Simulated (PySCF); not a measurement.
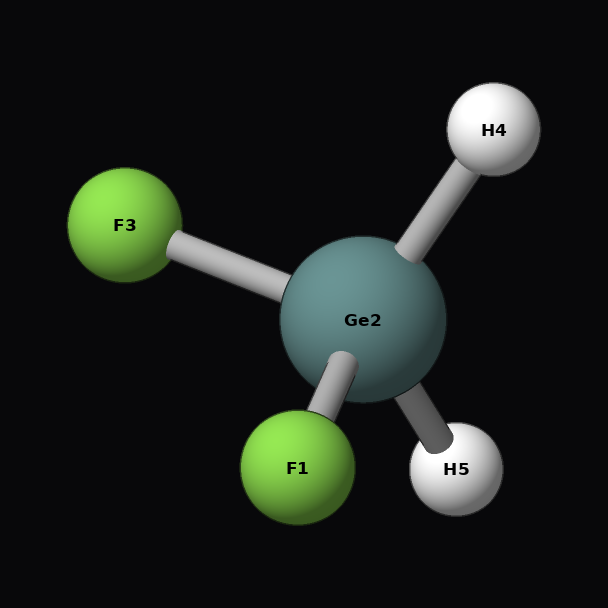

The questions are on Hirshfeld charges. The computed structure is the end point of a PBE0-D3(BJ)/def2-SVP optimisation. No frequency run is at hand to confirm it as a minimum. Properties computed with PBE0/STO-3G, gas phase (PySCF 2.14.0).

List the Hirshfeld charges.

```csv
atom,value (e)
F1,−0.17
Ge2,0.47
F3,−0.17
H4,−0.07
H5,−0.07
```

Timing: the PBE0/STO-3G NMR shielding run behind this (5 atoms in its input) took 1.4 s on one thread (processor not recorded).
